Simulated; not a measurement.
## CH5InO2 (charge +1): geometry relaxation

- system: CH5InO2, charge +1, multiplicity 2
- method: HF/3-21G, UHF

The geometry was optimised with HF/3-21G.

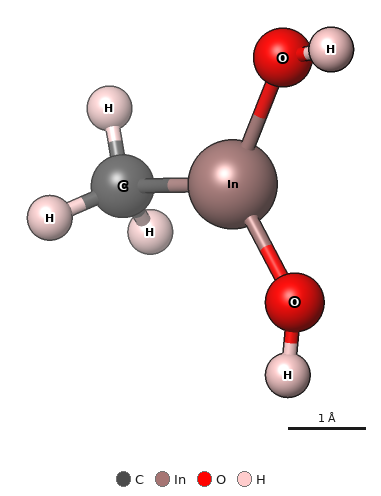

Fig. 1: The input geometry (ball-and-stick view, seen at a tilt). Sticks mark near contacts. Bond lengths as drawn: C–H 1.08 to 1.09 Å, C–In 2.16 Å, H–O 0.96 Å and In–O 1.94 to 1.95 Å.

### Input file
```yaml
crystal:
  periodic: [false, false, false]
  atoms:
    - {symbol: C, position_ang: [-0.074430, 0.916415, -1.378699]}
    - {symbol: In, position_ang: [0.092801, -0.331674, 0.381543]}
    - {symbol: O, position_ang: [1.391458, -1.769693, 0.521034]}
    - {symbol: O, position_ang: [-0.966555, -0.215563, 2.009374]}
    - {symbol: H, position_ang: [-1.093673, 0.937392, -1.749640]}
    - {symbol: H, position_ang: [0.226934, 1.935684, -1.160228]}
    - {symbol: H, position_ang: [0.568346, 0.531584, -2.162504]}
    - {symbol: H, position_ang: [1.537291, -2.367868, 1.259099]}
    - {symbol: H, position_ang: [-1.682072, 0.363624, 2.280020]}
basis:
  gaussian:
    orbitals: 3-21G.json
total_charge: 1
magnetization:
  spin_polarized: true
  initial_magnetization: 1
hamiltonian:
  xc: hf
relax: {}
```

Launch command:
```bash
dft run in.yaml --threads 1 --pin off --max-ram 3480MiB --events-out events.jsonl --progress --plain --runs-dir runs
```

### Log
```
The last accepted step is kept in runs//last_step.txt (removed where the run ends without a failure and the disk answers)
Functional definition: HF
  name "HF"
  exchange = exact_x
  correlation = 0
882 factors; integrals over basis functions are off by at most 5.5e-4 eV
mean field evaluation 1: about -160653.6569 eV, gradient 5.0e1 eV
mean field evaluation 2: about -160653.7914 eV, gradient 5.0e1 eV
mean field evaluation 4: about -160662.4816 eV, gradient 3.8e0 eV
mean field evaluation 8: about -160662.8127 eV, gradient 1.6e0 eV
mean field evaluation 16: about -160663.4620 eV, gradient 4.0e-2 eV
mean field evaluation 32: about -160663.5250 eV, gradient 1.5e-5 eV
mean field evaluation 64: about -160663.4620 eV, gradient 2.8e-2 eV
mean field evaluation 96: about -160663.6396 eV, gradient 4.3e-3 eV
mean field evaluation 128: about -160663.5226 eV, gradient 2.8e-1 eV
mean field evaluation 160: about -160663.4542 eV, gradient 4.5e-1 eV
mean field evaluation 192: about -160659.1830 eV, gradient 3.0e0 eV
mean field evaluation 224: about -160663.3211 eV, gradient 1.4e0 eV
mean field evaluation 256: about -160663.4459 eV, gradient 5.5e-1 eV
mean field evaluation 288: about -160663.4522 eV, gradient 6.3e-1 eV
mean field -160663.63962713 eV, -5904.2798545706 hartree, gradient 4.2e-6 eV, S^2 0.754157; 5 other end points of the search recorded, 0 dependent functions left out
the calculation of the forces begins
reference -160663.63962713 eV, -5904.2798545706 hartree; 38, 37 occupied and 32, 33 virtual orbitals, 882 factors
relax step   1: F+E_penalty+E_count = -160663.63962713 eV  Δ(F+E_penalty+E_count) = +0.000e0 eV  max|allowed force component| = 5.059e0 eV/Å  Δτ_max = 0.0000 Å  (520 SCF iters, accepted)
these checks for a lower state are left out or cut short: starts, cluster_reference, orbital_swaps, neighbouring_geometries, increment
882 factors; integrals over basis functions are off by at most 5.6e-4 eV
mean field -160664.51414920 eV, -5904.3119926639 hartree, gradient 1.3e-5 eV, S^2 0.754327; 1 other end points of the search recorded, 0 dependent functions left out
the calculation of the forces begins
reference -160664.51414920 eV, -5904.3119926639 hartree; 38, 37 occupied and 32, 33 virtual orbitals, 882 factors
relax step   2: F+E_penalty+E_count = -160664.51414920 eV  Δ(F+E_penalty+E_count) = -8.745e-1 eV  max|allowed force component| = 8.128e-1 eV/Å  Δτ_max = 0.1999 Å  (108 SCF iters, accepted)
these checks for a lower state are left out or cut short: starts, cluster_reference, orbital_swaps, neighbouring_geometries, increment
882 factors; integrals over basis functions are off by at most 5.4e-4 eV
mean field evaluation 320: about -160664.6640 eV, gradient 2.7e-5 eV
mean field -160664.66403737 eV, -5904.3175009528 hartree, gradient 7.7e-6 eV, S^2 0.754390; 1 other end points of the search recorded, 0 dependent functions left out
the calculation of the forces begins
reference -160664.66403737 eV, -5904.3175009528 hartree; 38, 37 occupied and 32, 33 virtual orbitals, 882 factors
relax step   3: F+E_penalty+E_count = -160664.66403737 eV  Δ(F+E_penalty+E_count) = -1.499e-1 eV  max|allowed force component| = 4.743e-1 eV/Å  Δτ_max = 0.1944 Å  (111 SCF iters, accepted)
these checks for a lower state are left out or cut short: starts, cluster_reference, orbital_swaps, neighbouring_geometries, increment
882 factors; integrals over basis functions are off by at most 5.5e-4 eV
mean field evaluation 352: about -160661.8577 eV, gradient 8.0e-3 eV
mean field -160664.70836647 eV, -5904.3191300171 hartree, gradient 6.7e-6 eV, S^2 0.754330; 1 other end points of the search recorded, 0 dependent functions left out
the calculation of the forces begins
reference -160664.70836647 eV, -5904.3191300171 hartree; 38, 37 occupied and 32, 33 virtual orbitals, 882 factors
relax step   4: F+E_penalty+E_count = -160664.70836647 eV  Δ(F+E_penalty+E_count) = -4.433e-2 eV  max|allowed force component| = 3.755e-1 eV/Å  Δτ_max = 0.1406 Å  (115 SCF iters, accepted)
these checks for a lower state are left out or cut short: starts, cluster_reference, orbital_swaps, neighbouring_geometries, increment
882 factors; integrals over basis functions are off by at most 5.5e-4 eV
mean field -160664.72826891 eV, -5904.3198614182 hartree, gradient 4.1e-6 eV, S^2 0.754322; 0 other end points of the search recorded, 0 dependent functions left out
the calculation of the forces begins
reference -160664.72826891 eV, -5904.3198614182 hartree; 38, 37 occupied and 32, 33 virtual orbitals, 882 factors
relax step   5: F+E_penalty+E_count = -160664.72826891 eV  Δ(F+E_penalty+E_count) = -1.990e-2 eV  max|allowed force component| = 2.401e-1 eV/Å  Δτ_max = 0.0841 Å  (61 SCF iters, accepted)
these checks for a lower state are left out or cut short: starts, cluster_reference, orbital_swaps, neighbouring_geometries, increment
883 factors; integrals over basis functions are off by at most 5.5e-4 eV
mean field evaluation 384: about -160664.7349 eV, gradient 2.1e-5 eV
mean field -160664.73492338 eV, -5904.3201059654 hartree, gradient 7.0e-6 eV, S^2 0.754357; 0 other end points of the search recorded, 0 dependent functions left out
the calculation of the forces begins
reference -160664.73492338 eV, -5904.3201059654 hartree; 38, 37 occupied and 32, 33 virtual orbitals, 883 factors
relax step   6: F+E_penalty+E_count = -160664.73492338 eV  Δ(F+E_penalty+E_count) = -6.654e-3 eV  max|allowed force component| = 9.584e-2 eV/Å  Δτ_max = 0.0726 Å  (61 SCF iters, accepted)
these checks for a lower state are left out or cut short: starts, cluster_reference, orbital_swaps, neighbouring_geometries, increment
883 factors; integrals over basis functions are off by at most 5.5e-4 eV
mean field -160664.73710653 eV, -5904.3201861946 hartree, gradient 9.1e-6 eV, S^2 0.754421; 0 other end points of the search recorded, 0 dependent functions left out
the calculation of the forces begins
reference -160664.73710653 eV, -5904.3201861946 hartree; 38, 37 occupied and 32, 33 virtual orbitals, 883 factors
relax step   7: F+E_penalty+E_count = -160664.73710653 eV  Δ(F+E_penalty+E_count) = -2.183e-3 eV  max|allowed force component| = 1.160e-1 eV/Å  Δτ_max = 0.0687 Å  (66 SCF iters, accepted)
these checks for a lower state are left out or cut short: starts, cluster_reference, orbital_swaps, neighbouring_geometries, increment
883 factors; integrals over basis functions are off by at most 5.5e-4 eV
mean field -160664.73822548 eV, -5904.3202273155 hartree, gradient 1.3e-5 eV, S^2 0.754440; 0 other end points of the search recorded, 0 dependent functions left out
the calculation of the forces begins
reference -160664.73822548 eV, -5904.3202273155 hartree; 38, 37 occupied and 32, 33 virtual orbitals, 883 factors
relax step   8: F+E_penalty+E_count = -160664.73822548 eV  Δ(F+E_penalty+E_count) = -1.119e-3 eV  max|allowed force component| = 9.744e-2 eV/Å  Δτ_max = 0.0465 Å  (64 SCF iters, accepted)
these checks for a lower state are left out or cut short: starts, cluster_reference, orbital_swaps, neighbouring_geometries, increment
883 factors; integrals over basis functions are off by at most 5.5e-4 eV
mean field evaluation 416: about -160664.7387 eV, gradient 1.9e-5 eV
mean field -160664.73868626 eV, -5904.3202442486 hartree, gradient 9.3e-6 eV, S^2 0.754401; 0 other end points of the search recorded, 0 dependent functions left out
the calculation of the forces begins
reference -160664.73868626 eV, -5904.3202442486 hartree; 38, 37 occupied and 32, 33 virtual orbitals, 883 factors
relax step   9: F+E_penalty+E_count = -160664.73868626 eV  Δ(F+E_penalty+E_count) = -4.608e-4 eV  max|allowed force component| = 2.462e-2 eV/Å  Δτ_max = 0.0160 Å  (62 SCF iters, accepted)
these checks for a lower state are left out or cut short: starts, cluster_reference, orbital_swaps, neighbouring_geometries, increment
883 factors; integrals over basis functions are off by at most 5.5e-4 eV
mean field -160664.73874874 eV, -5904.3202465449 hartree, gradient 1.3e-5 eV, S^2 0.754407; 0 other end points of the search recorded, 0 dependent functions left out
the calculation of the forces begins
reference -160664.73874874 eV, -5904.3202465449 hartree; 38, 37 occupied and 32, 33 virtual orbitals, 883 factors
relax step  10: F+E_penalty+E_count = -160664.73874874 eV  Δ(F+E_penalty+E_count) = -6.248e-5 eV  max|allowed force component| = 9.622e-3 eV/Å  Δτ_max = 0.0107 Å  (64 SCF iters, accepted)
883 factors; integrals over basis functions are off by at most 5.5e-4 eV
mean field evaluation 448: about -160664.4648 eV, gradient 4.5e-3 eV
mean field evaluation 480: about -160664.6044 eV, gradient 3.6e-1 eV
mean field evaluation 512: about -160653.6686 eV, gradient 2.5e1 eV
mean field evaluation 544: about -160656.8058 eV, gradient 1.7e1 eV
mean field evaluation 576: about -160658.7495 eV, gradient 5.4e0 eV
mean field evaluation 608: about -160661.4614 eV, gradient 5.8e0 eV
mean field evaluation 640: about -160664.4648 eV, gradient 7.1e-3 eV
mean field evaluation 672: about -160661.6955 eV, gradient 1.2e-1 eV
```

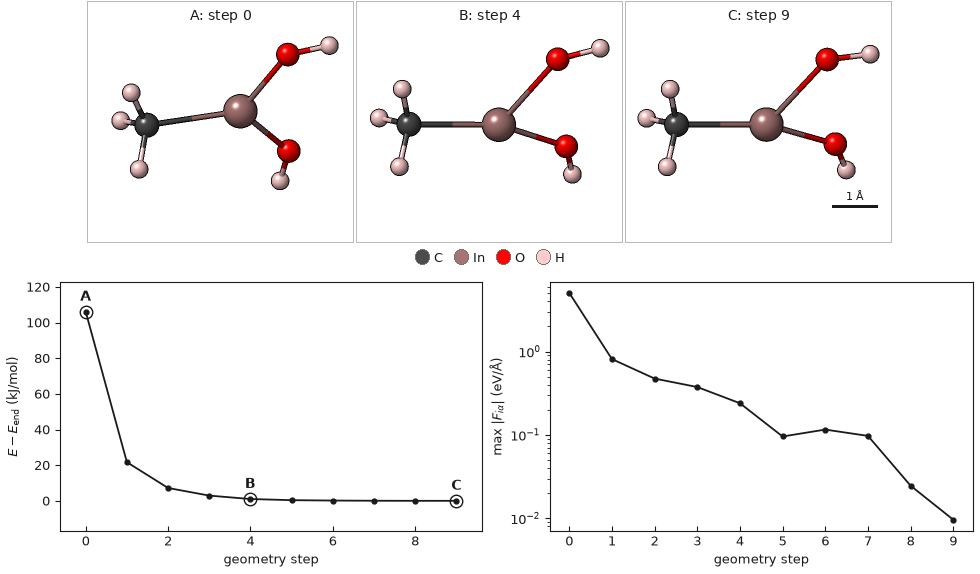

Fig. 2: Frames of the relaxation (ball-and-stick view, seen at a tilt) above the curves, on which the letters mark them (the first geometry is step 0 here and step 1 in the log).

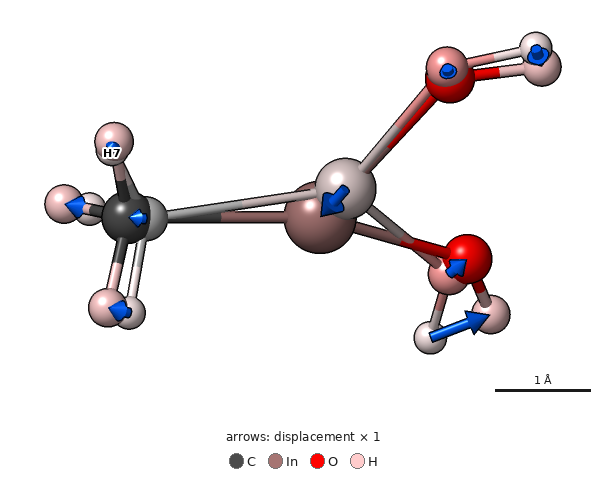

Fig. 3: Start (faint) and end (solid) with the displacements as blue arrows, at true length (ball-and-stick view, seen at a tilt). The two geometries are laid on each other by the best rigid fit. After 9 geometry steps the energy has fallen by 106.0 kJ/mol. Largest force component: 5.1 eV/Å at the start, 0.0096 eV/Å at the end. The atom that moves furthest after the best rigid fit is H9 (0.68 Å). Largest moves by element: H 0.68 Å, In 0.47 Å, O 0.27 Å, C 0.20 Å. Distances before and after: In2–O3 1.943 → 2.280 Å, In2–O4 1.946 → 1.897 Å, O3–H8 0.961 → 0.990 Å, C1–In2 2.164 → 2.144 Å. Among the angles that change: C1–In2–O4 127.2° → 161.1°, O3–In2–O4 110.4° → 84.9°, C1–In2–O3 122.5° → 114.0°. (Atoms are counted from 1 in the order of the input.)

```
mean field -160664.73874874 eV, -5904.3202465449 hartree, gradient 1.3e-5 eV, S^2 0.754407; 6 other end points of the search recorded, 0 dependent functions left out
the calculation of the forces begins
reference -160664.73874874 eV, -5904.3202465449 hartree; 38, 37 occupied and 32, 33 virtual orbitals, 883 factors
Total energy: -160664.73874874 eV, -5904.3202465449 hartree
Atom 0 at    -0.041575     0.994883    -1.562715 Å, force    -0.000439    -0.003439     0.002593 eV/Å
Atom 1 at    -0.215892     0.013259     0.335395 Å, force     0.000705    -0.002127     0.002892 eV/Å
Atom 2 at     1.251843    -1.706299     0.629726 Å, force     0.009622    -0.003911    -0.008873 eV/Å
Atom 3 at    -0.811903    -0.419959     2.083937 Å, force    -0.008287     0.001097     0.004709 eV/Å
Atom 4 at    -1.014217     1.028837    -2.036606 Å, force    -0.000852    -0.001452     0.002569 eV/Å
Atom 5 at     0.315388     2.005388    -1.409882 Å, force     0.001528     0.002280    -0.001644 eV/Å
Atom 6 at     0.651258     0.460946    -2.199398 Å, force     0.001051     0.001346    -0.001241 eV/Å
Atom 7 at     1.337528    -2.256757     1.447520 Å, force    -0.005428     0.004469     0.001045 eV/Å
Atom 8 at    -1.472330    -0.120396     2.712021 Å, force     0.002099     0.001737    -0.002049 eV/Å
Dipole moment:     0.089043    -0.145235     0.102109 e Å
```

### Trajectory as extended XYZ (Å, eV, eV/Å), 10 frames, from step=1 to step=10
```
9
Properties=species:S:1:pos:R:3:forces:R:3 step=1 energy=-160663.63963
C    -0.0744    0.9164   -1.3787    0.4382  -0.2583  -0.3103
In    0.0928   -0.3317    0.3815   -4.6495   5.0595  -0.3544
O     1.3915   -1.7697    0.5210    2.5365  -2.6737   0.0450
O    -0.9666   -0.2156    2.0094    1.0808  -0.6852  -0.7269
H    -1.0937    0.9374   -1.7496   -0.0035  -0.1482   0.1837
H     0.2269    1.9357   -1.1602    0.0242  -0.1007   0.1564
H     0.5683    0.5316   -2.1625   -0.0602   0.1170  -0.0704
H     1.5373   -2.3679    1.2591    0.7046  -1.3361   0.9970
H    -1.6821    0.3636    2.2800   -0.0712   0.0258   0.0799
9
Properties=species:S:1:pos:R:3:forces:R:3 step=2 energy=-160664.51415
C    -0.0424    0.9327   -1.4598   -0.0661   0.1149  -0.0995
In   -0.0328   -0.1801    0.3469   -0.8128   0.8049   0.0768
O     1.3613   -1.7892    0.6036    0.4748  -0.6869   0.3149
O    -0.9398   -0.2560    2.0295    0.0930  -0.0194  -0.1311
H    -1.0849    0.9276   -1.7647    0.1270   0.1797  -0.2220
H     0.2441    1.9422   -1.1819   -0.0512   0.0232  -0.2364
H     0.5833    0.5799   -2.2696   -0.0354  -0.0659   0.1818
H     1.5729   -2.4393    1.3165    0.1052  -0.1258   0.0272
H    -1.6614    0.2822    2.3795    0.1655  -0.2246   0.0883
9
Properties=species:S:1:pos:R:3:forces:R:3 step=3 energy=-160664.66404
C    -0.0678    0.9843   -1.5046    0.0766   0.0566  -0.4743
In   -0.1082   -0.0967    0.3389   -0.4416   0.1983   0.4003
O     1.3227   -1.7931    0.6749    0.1717  -0.2718   0.1520
O    -0.8963   -0.3259    2.0693   -0.2202   0.2748  -0.0695
H    -1.0746    1.0262   -1.9305    0.3468  -0.1963   0.1569
H     0.2482    2.0092   -1.3163    0.0769  -0.2363   0.0126
H     0.6174    0.5108   -2.2114   -0.2931   0.2703   0.1528
H     1.5733   -2.4673    1.3632   -0.1339   0.2492  -0.1807
H    -1.6147    0.1524    2.5165    0.4168  -0.3446  -0.1501
9
Properties=species:S:1:pos:R:3:forces:R:3 step=4 energy=-160664.70837
C    -0.0444    0.9810   -1.5326   -0.0893   0.0927  -0.1757
In   -0.1748   -0.0364    0.3530   -0.1528   0.0170   0.2688
O     1.2782   -1.7407    0.6599    0.1546  -0.1967   0.0505
O    -0.8769   -0.3664    2.1027   -0.2699   0.3275  -0.0802
H    -1.0407    1.0132   -1.9712    0.1962  -0.0748   0.0494
H     0.2798    2.0037   -1.3606    0.0350  -0.1333   0.0100
H     0.6413    0.4948   -2.2218   -0.1333   0.0550   0.1776
H     1.5205   -2.4077    1.3545   -0.1160   0.1880  -0.1070
H    -1.5830    0.0584    2.6161    0.3755  -0.2754  -0.1934
9
Properties=species:S:1:pos:R:3:forces:R:3 step=5 energy=-160664.72827
C    -0.0404    0.9773   -1.5368   -0.0353   0.0371   0.0314
In   -0.2183    0.0015    0.3671   -0.0653  -0.0245   0.1310
O     1.2627   -1.7040    0.6117    0.0614  -0.0775   0.0147
O    -0.8695   -0.3842    2.1188   -0.1848   0.2263  -0.0522
H    -1.0146    1.0091   -2.0097    0.0203  -0.0140   0.0145
H     0.3091    1.9911   -1.3823    0.0039  -0.0231  -0.0064
H     0.6539    0.4516   -2.1781    0.0088  -0.0183   0.0157
H     1.4794   -2.3428    1.3361   -0.0490   0.0686  -0.0238
H    -1.5622    0.0002    2.6732    0.2401  -0.1747  -0.1249
9
Properties=species:S:1:pos:R:3:forces:R:3 step=6 energy=-160664.73492
C    -0.0384    0.9833   -1.5424    0.0172  -0.0368   0.0185
In   -0.2335    0.0168    0.3621    0.0273  -0.0094   0.0166
O     1.2486   -1.6964    0.5986    0.0338  -0.0631   0.0403
O    -0.8506   -0.4017    2.1115   -0.0752   0.0958  -0.0296
H    -1.0075    1.0103   -2.0225   -0.0176   0.0219  -0.0241
H     0.3205    1.9946   -1.4008   -0.0123   0.0027   0.0091
H     0.6579    0.4395   -2.1675   -0.0066   0.0055   0.0026
H     1.4316   -2.2962    1.3648   -0.0289   0.0531  -0.0374
H    -1.5286   -0.0503    2.6960    0.0622  -0.0697   0.0040
9
Properties=species:S:1:pos:R:3:forces:R:3 step=7 energy=-160664.73711
C    -0.0411    0.9860   -1.5523    0.0281  -0.0051   0.0092
In   -0.2320    0.0219    0.3526    0.0110  -0.0483  -0.0409
O     1.2390   -1.7054    0.5989    0.0187  -0.0695   0.1160
O    -0.8305   -0.4125    2.1012   -0.0280   0.0397  -0.0039
H    -1.0068    1.0237   -2.0397   -0.0094   0.0056   0.0244
H     0.3239    1.9932   -1.3995   -0.0083   0.0306  -0.0305
H     0.6557    0.4433   -2.1776   -0.0001  -0.0007   0.0064
H     1.3923   -2.2594    1.4074   -0.0251   0.0734  -0.1048
H    -1.5004   -0.0909    2.7090    0.0131  -0.0257   0.0240
9
Properties=species:S:1:pos:R:3:forces:R:3 step=8 energy=-160664.73823
C    -0.0394    0.9941   -1.5573   -0.0095  -0.0033  -0.0099
In   -0.2254    0.0178    0.3414    0.0295  -0.0065   0.0048
O     1.2406   -1.7113    0.6113    0.0048  -0.0492   0.0974
O    -0.8172   -0.4197    2.0907   -0.0178   0.0120   0.0024
H    -1.0102    1.0257   -2.0349   -0.0016   0.0094  -0.0072
H     0.3215    2.0048   -1.4149   -0.0085  -0.0076   0.0210
H     0.6532    0.4513   -2.1862    0.0104  -0.0044  -0.0204
H     1.3587   -2.2477    1.4373   -0.0152   0.0589  -0.0940
H    -1.4816   -0.1151    2.7126    0.0079  -0.0093   0.0058
9
Properties=species:S:1:pos:R:3:forces:R:3 step=9 energy=-160664.73869
C    -0.0401    0.9931   -1.5609   -0.0044  -0.0137   0.0154
In   -0.2183    0.0117    0.3376   -0.0075   0.0246  -0.0239
O     1.2486   -1.7062    0.6212    0.0096  -0.0042  -0.0073
O    -0.8170   -0.4208    2.0852   -0.0042   0.0012   0.0116
H    -1.0127    1.0275   -2.0348    0.0000   0.0023  -0.0044
H     0.3178    2.0032   -1.4080    0.0018   0.0054  -0.0032
H     0.6526    0.4576   -2.1964   -0.0022   0.0042  -0.0004
H     1.3435   -2.2499    1.4420    0.0036  -0.0160   0.0167
H    -1.4744   -0.1162    2.7142    0.0033  -0.0037  -0.0046
9
Properties=species:S:1:pos:R:3:forces:R:3 step=10 energy=-160664.73875
C    -0.0416    0.9949   -1.5627   -0.0004  -0.0034   0.0026
In   -0.2159    0.0133    0.3354    0.0007  -0.0021   0.0029
O     1.2518   -1.7063    0.6297    0.0096  -0.0039  -0.0089
O    -0.8119   -0.4200    2.0839   -0.0083   0.0011   0.0047
H    -1.0142    1.0288   -2.0366   -0.0009  -0.0015   0.0026
H     0.3154    2.0054   -1.4099    0.0015   0.0023  -0.0016
H     0.6513    0.4609   -2.1994    0.0011   0.0013  -0.0012
H     1.3375   -2.2568    1.4475   -0.0054   0.0045   0.0010
H    -1.4723   -0.1204    2.7120    0.0021   0.0017  -0.0020
```

### Results in brief

- outcome: converged
- total energy: −5904.320247 hartree
- basis functions: 70
- largest force: 0.014 eV/Å
- ⟨S²⟩: 0.754
- SCF solution under orbital rotations: stable
- hardware: 1 thread of Arm Neoverse V1, 112 GiB of memory available, shared host
- wall time: 68 s
- peak memory: 0.3 GiB
